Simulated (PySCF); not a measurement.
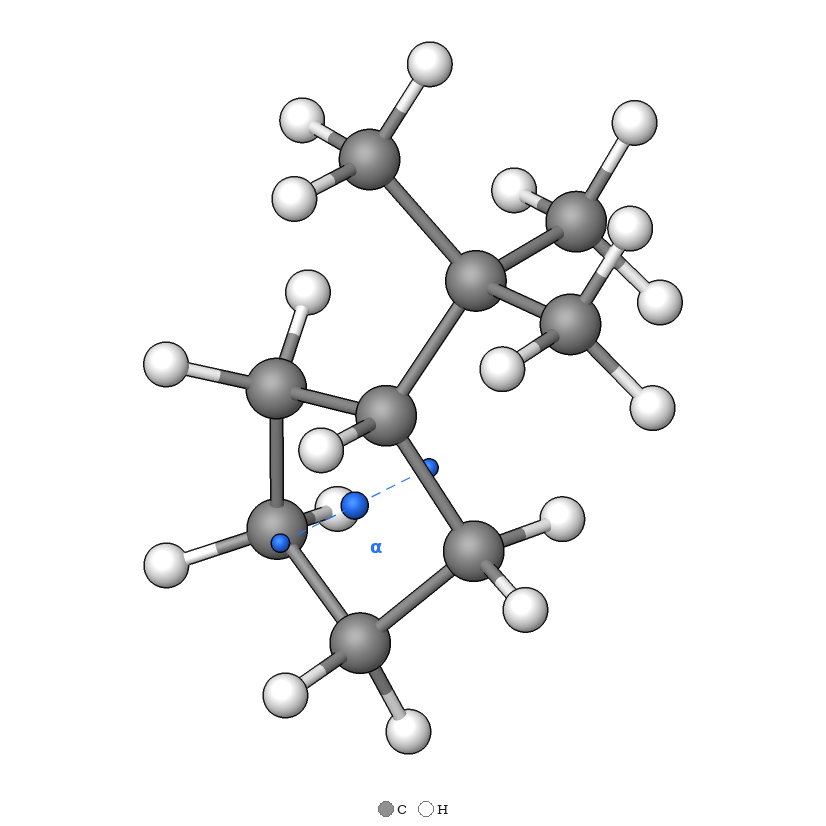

The small points mark where nucleus-independent chemical shifts (NICS) were computed: at the centre of each lettered ring and 1 Å above and below it. Computed geometry: PBE0-D3(BJ)/def2-SVP optimisation. No frequency run is at hand to confirm it as a minimum. Properties computed with GIAO KT2/pcSseg-1 NMR shielding, non-relativistic, gas phase (PySCF 2.14.0).

Give NICS(0), NICS(1) and the out-of-plane component NICS(1)zz for each ring (means of the two sides).

```json
{"ring": "α", "members": "C5", "NICS(0)": "−5.3", "NICS(1)": "−4.0", "NICS(1)zz": "−3.3"}
```

Values in ppm.

What do the values say about the ring currents?

Answer. Ring α: weak, as in a non-aromatic ring. NICS is one index among several.

Cost: the KT2/pcSseg-1 NMR shielding run behind this (27 atoms in its input) took 1.8 min of wall time on one thread (processor not recorded).
